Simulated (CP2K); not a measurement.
# PM6 run of SiNH3ICl (SMILES N[SiH](Cl)I)

Aim: the energy change on altering one bond length of SiNH3ICl at PM6, from 2 runs. 

The results are computed with CP2K 2026.2.

1 further run of the same task is left out (set aside as unsound or not needed).

## Step 1: The structure to begin with

SiNH3ICl has 7 atoms, charge 0, and is taken as a singlet. SMILES: `N[SiH](Cl)I`. The shape is that of a GFN2-xTB optimisation. This is one conformer, not always the lowest.

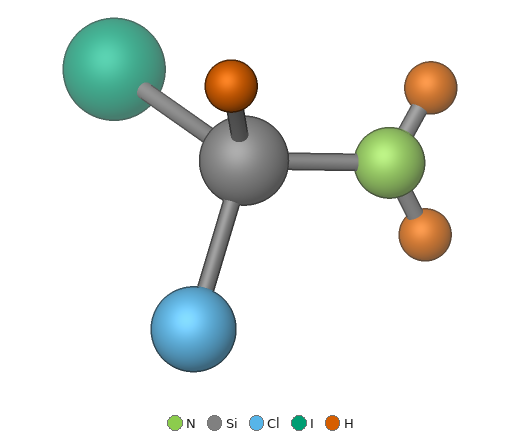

Viewed from a chosen angle; nitrogen green, silicon grey, chlorine blue, iodine teal, hydrogen orange.

## Step 2: Energy and forces at PM6

Input file run.inp:

```
&GLOBAL
  PROJECT_NAME run
  RUN_TYPE ENERGY_FORCE
  PRINT_LEVEL MEDIUM
&END

&FORCE_EVAL
  METHOD QUICKSTEP
  &DFT
    CHARGE 0
    MULTIPLICITY 1
    # Quickstep
    &QS
      METHOD PM6
      EPS_DEFAULT 1.0E-10
      &SE
        &COULOMB
          CUTOFF [angstrom] 50
          RC_RANGE [angstrom] 0
        &END
        &EXCHANGE
          CUTOFF [angstrom] 50
          RC_RANGE [angstrom] 0
        &END
      &END
    &END
    &POISSON
      PERIODIC NONE
      POISSON_SOLVER ANALYTIC
    &END
    # SCF settings
    &SCF
      SCF_GUESS ATOMIC
      EPS_SCF 1.0E-06
      MAX_SCF 50
      &OT ON
        MINIMIZER DIIS
        PRECONDITIONER FULL_ALL
      &END
      &OUTER_SCF
        EPS_SCF 1.0E-06
        MAX_SCF 5
      &END
    &END
    &PRINT
      &MOMENTS
        PERIODIC F
        REFERENCE COM
        MAX_MOMENT 1
      &END
      &MO_CUBES
        NLUMO 3
        NHOMO -1
        WRITE_CUBE F
      &END
      &HIRSHFELD OFF
      &END
    &END
  &END
  &SUBSYS
    # box in angstrom
    &CELL
      ABC [angstrom] 19.4 19.3 18.9
      PERIODIC NONE
    &END
    &COORD
      SCALED T
      N    0.50938067   0.55142720   0.49316085
      Si   0.49752603   0.46478523   0.50658836
      Cl   0.58861263   0.41797902   0.49181323
      I    0.41138737   0.41564948   0.42359206
      H    0.46918943   0.58435052   0.49363175
      H    0.54777139   0.56922565   0.46232751
      H    0.46918840   0.45340544   0.57640794
    &END
  &END
  # extra output
  &PRINT
    &FORCES ON
    &END
  &END
&END
```

The run is started by

```bash
$ OMP_NUM_THREADS=1 cp2k.psmp -i run.inp -o run.out
```

The log of the run:

```text
CP2K| version string:                                       CP2K version 2026.2
[...]
 GLOBAL| Method name                                                        CP2K
[...]
 GLOBAL| Run type                                                   ENERGY_FORCE
[...]
                             - Atoms:                                          7
[...]
                             - Spherical basis functions:                     34
[...]
 Number of electrons:                                                         26
[...]
     1 OT DIIS     0.15E+00    0.0     0.31909730       -25.9102793473 -2.59E+01
[...]
    10 OT DIIS     0.15E+00    0.0     0.00000056       -29.3726574236 -5.93E-10
  *** SCF run converged in    10 steps ***
  Core-core repulsion energy [eV]:                           1229.13808292255567
  Core Hamiltonian energy [eV]:                             -1292.15831790126003
  Two-electron integral energy [eV]:                        -1472.50084212614865
  Electronic energy [eV]:                                   -2028.40873896433436
  Total energy [eV]:                                         -799.27065604177858
  Atomic reference energy [eV]:                               796.90079145964614
  Heat of formation [kcal/mol]:                               -54.65037988132966
[...]
 SE_DIPOLE| Moment [Debye]         -0.67047062      -2.71317443      -0.43822318
 SE_DIPOLE| Derivative [a.u.]       0.00000000       0.00000000       0.00000000
 *** WARNING in qs_scf_post_se.F:140 :: Printing of MO cube files not ***
 *** implemented for Semi-Empirical method.                           ***
 ENERGY| Total FORCE_EVAL ( QS ) energy [hartree]            -29.372657423660776
 FORCES| Atomic forces [hartree/bohr]
 FORCES|   Atom     x               y               z               |f|
 FORCES|      1 -1.04378740E-03 -8.16760618E-03 -5.90042399E-03   1.01298710E-02
 FORCES|      2 -1.45719675E-02 -5.90796425E-03 -6.87269069E-03   1.71604241E-02
 FORCES|      3  9.88113251E-03 -3.76833917E-03  2.60747490E-03   1.08920193E-02
 FORCES|      4  1.54629047E-03  1.42373584E-03  3.77444511E-03   4.32024002E-03
 FORCES|      5 -1.34187447E-03  8.85014763E-03  2.91883951E-03   9.41516671E-03
 FORCES|      6  3.81873622E-03  7.89134619E-03  6.83627940E-04   8.79337467E-03
 FORCES|      7  1.71147021E-03 -3.21320060E-04  2.78872722E-03   3.28776160E-03
 FORCES| Sum     4.85722573E-17  1.94289029E-16  1.49186219E-16
 FORCES| Total atomic force                                       2.49727890E-16
[...]
```

It took 1.2 s on 1 thread of Arm Neoverse N1, shared host; peak memory 0.14 GiB.

## Step 3: The distorted shape at the same level

Input file job.inp:

```
&FORCE_EVAL
    METHOD Quickstep
    &DFT
        ! Quickstep
        &QS
            METHOD PM6
            EPS_DEFAULT 1.0E-10
            &SE
                &COULOMB
                    CUTOFF [angstrom] 50
                    RC_RANGE [angstrom] 0
                &END COULOMB
                &EXCHANGE
                    CUTOFF [angstrom] 50
                    RC_RANGE [angstrom] 0
                &END EXCHANGE
            &END SE
        &END QS
        ! cluster boundary conditions
        &POISSON
            PERIODIC NONE
            POISSON_SOLVER ANALYTIC
        &END POISSON
        &SCF
            SCF_GUESS ATOMIC
            EPS_SCF 1.0E-06
            MAX_SCF 50
            &OT
                MINIMIZER DIIS
                PRECONDITIONER FULL_ALL
            &END OT
            &OUTER_SCF
                EPS_SCF 1.0E-06
                MAX_SCF 5
            &END OUTER_SCF
        &END SCF
        ! extra output
        &PRINT
            &MOMENTS
                PERIODIC F
                REFERENCE COM
                MAX_MOMENT 1
            &END MOMENTS
            &MO_CUBES
                NLUMO 3
                NHOMO -1
                WRITE_CUBE F
            &END MO_CUBES
            &HIRSHFELD OFF
            &END HIRSHFELD
        &END PRINT
    &END DFT
    &SUBSYS
        &CELL
            ABC 19.4 19.3 18.9
            PERIODIC NONE
        &END CELL
        &COORD
            SCALED T
            N    0.50938067   0.55142720   0.49316085
            Si   0.49752603   0.46478523   0.50658836
            Cl   0.58861263   0.41797902   0.49181323
            I    0.41138737   0.41564948   0.42359206
            H    0.46918943   0.58435052   0.49363175
            H    0.57080562   0.57990461   0.44382767
            H    0.46918840   0.45340544   0.57640794
        &END COORD
    &END SUBSYS
    ! extra output
    &PRINT
        &FORCES ON
        &END FORCES
    &END PRINT
&END FORCE_EVAL

&GLOBAL
    PROJECT job
    RUN_TYPE ENERGY_FORCE
    PRINT_LEVEL MEDIUM
&END GLOBAL
```

The run is started by

```bash
$ OMP_NUM_THREADS=1 cp2k.psmp -i job.inp -o job.out
```

The log of the run:

```text
CP2K| version string:                                       CP2K version 2026.2
[...]
 GLOBAL| Method name                                                        CP2K
[...]
 GLOBAL| Run type                                                   ENERGY_FORCE
[...]
                             - Atoms:                                          7
[...]
                             - Spherical basis functions:                     34
[...]
 Number of electrons:                                                         26
[...]
     1 OT DIIS     0.15E+00    0.0     0.30017501       -25.9502255954 -2.60E+01
[...]
     3 OT DIIS     0.15E+00    0.0     0.00000095       -29.2740237931 -2.07E-09
  *** SCF run converged in     3 steps ***
  Core-core repulsion energy [eV]:                           1204.10226817517059
  Core Hamiltonian energy [eV]:                             -1289.89723161386928
  Two-electron integral energy [eV]:                        -1421.58347004224015
  Electronic energy [eV]:                                   -2000.68896663498958
  Total energy [eV]:                                         -796.58669845981888
  Atomic reference energy [eV]:                               796.90079145964614
  Heat of formation [kcal/mol]:                                 7.24315722005453
[...]
 SE_DIPOLE| Moment [Debye]         -1.76048174      -3.66562346       0.36125548
 SE_DIPOLE| Derivative [a.u.]       0.00000000       0.00000000       0.00000000
 *** WARNING in qs_scf_post_se.F:140 :: Printing of MO cube files not ***
 *** implemented for Semi-Empirical method.                           ***
 ENERGY| Total FORCE_EVAL ( QS ) energy [hartree]            -29.274023793186299
 FORCES| Atomic forces [hartree/bohr]
 FORCES|   Atom     x               y               z               |f|
 FORCES|      1  7.72373534E-02  1.93554239E-02 -6.17581867E-02   1.00768620E-01
 FORCES|      2 -8.03228762E-03  1.71319110E-02 -1.40690385E-02   2.35787587E-02
 FORCES|      3  1.17048411E-02 -4.93253555E-03  2.25884713E-03   1.29009923E-02
 FORCES|      4  1.15509975E-03  8.53127863E-04  3.25910600E-03   3.56143995E-03
 FORCES|      5  5.42482145E-03  9.60775922E-03 -2.03798709E-03   1.12201211E-02
 FORCES|      6 -8.95145239E-02 -4.13162234E-02  6.95718167E-02   1.20665314E-01
 FORCES|      7  2.02469583E-03 -6.99463057E-04  2.77544248E-03   3.50595532E-03
 FORCES| Sum    -1.24900090E-16  0.00000000E+00  2.63677968E-16
 FORCES| Total atomic force                                       2.91763780E-16
[...]
```

Wall time 1.1 s (1 thread of Arm Neoverse N1, shared host); peak memory 0.14 GiB.

## Step 4: Results

At PM6:

```
                                                         quantity           value
                                        first shape: total energy    -29.37266 Eh
                                       first shape: dipole moment          2.83 D
           first shape: heat of formation at this unrelaxed shape  -54.7 kcal/mol
                            first shape: largest force on an atom      0.882 eV/Å
                                    distorted shape: total energy    -29.27402 Eh
                                   distorted shape: dipole moment          4.08 D
       distorted shape: heat of formation at this unrelaxed shape    7.2 kcal/mol
                        distorted shape: largest force on an atom      6.205 eV/Å
energy change with the N1–H6 bond stretched from 1.006 to 1.610 Å        2.684 eV
```

What this shows: One bond (distorted shape) is far stretched, which a spin-restricted single reference describes badly. With the N1–H6 bond stretched from 1.006 to 1.610 Å the energy rises by 2.68 eV (259 kJ/mol). The first shape isn't relaxed at this level, so the change isn't measured from a minimum. A restricted reference can't describe the breaking bond well at this length. The largest force (first shape) is 0.88 eV/Å: the shape isn't a stationary point for this species at this level.
